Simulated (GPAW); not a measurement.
Run report: CH2CuNO, property calculation

CH2CuNO (Cu(CO)(NH2)), computed with revPBE/real-space grid, RKS, scalar-relativistic datasets (GPAW 26.7.0).

The geometry comes from this level: GFN2-xTB.

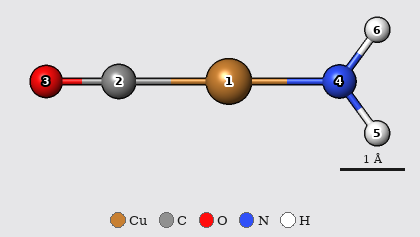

*The input geometry (ball-and-stick view, seen on its broad side; atoms are numbered from 1 in the order of the input). Sticks mark near contacts.*

## Input file (calc.py)
```python
import numpy as np
from ase import Atoms
from ase.units import Debye
from gpaw import GPAW

# Set up the molecule
mol = Atoms(['Cu', 'C', 'O', 'N', 'H', 'H'],
    positions=[[  0.001000,   0.002210,   0.301580],
               [  0.007150,   0.003870,   2.037920],
               [  0.008960,   0.003470,   3.182660],
               [ -0.004050,  -0.001390,  -1.443420],
               [  0.548940,  -0.603040,  -2.039010],
               [ -0.562010,   0.594880,  -2.039720]])
mol.center(vacuum=4.5)

# DFT calculator
calc = GPAW(mode='fd',
            symmetry='off',
            maxiter=100,
            occupations={'name': 'fermi-dirac', 'width': 0.01},
            h=0.18,
            xc='revPBE',
            txt='ch2cuno.txt')
mol.calc = calc

energy = mol.get_potential_energy()
print(f'Energy = {energy:.5f} eV')
forces = mol.get_forces()
print('Forces (eV/Ang)')
for symbol, f in zip(mol.symbols, forces):
    print(f'{symbol:2} {f[0]:9.4f} {f[1]:9.4f} {f[2]:9.4f}')
dipole = mol.get_dipole_moment() / Debye
print(f'Dipole                  {np.linalg.norm(dipole):.3f} D')
homo, lumo = calc.get_homo_lumo()
print(f'HOMO                    {homo:.3f} eV')
print(f'LUMO                    {lumo:.3f} eV')
print(f'Gap                     {lumo - homo:.3f} eV')
```

Command:
```bash
python calc.py > calc.log
```

## What the program printed
```
Energy = -32.95645 eV
Forces (eV/Ang)
Cu   -0.0219   -0.0254    0.3832
C    -0.0044    0.0019    0.0267
O     0.0311    0.0186    0.9431
N    -0.0099   -0.0169   -1.2275
H     0.1853   -0.1994   -0.0866
H    -0.1872    0.1995   -0.0858
Dipole                  0.396 D
HOMO                    -5.047 eV
LUMO                    -2.844 eV
Gap                     2.203 eV
```

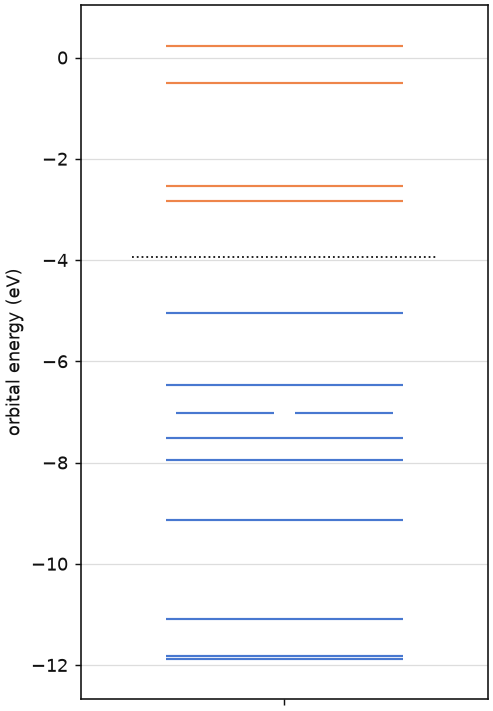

*Orbital energies near the frontier; the dotted line parts filled from empty levels, and levels within 0.02 eV of each other stand side by side.*

Highest filled −5.05 eV, lowest empty −2.84 eV, 2.21 eV apart.

## Summary

- outcome: converged
- energy relative to the program's reference atoms: −32.9564 eV
- largest force: 1.228 eV/Å
- HOMO: −5.05 eV
- LUMO: −2.84 eV
- dipole moment: 0.40 D
- hardware: 1 thread of Intel Xeon @ 2.50GHz (Skylake/Cascade Lake), 189 GiB of memory available, shared host
- wall time: 85 s
- peak memory: 0.79 GiB
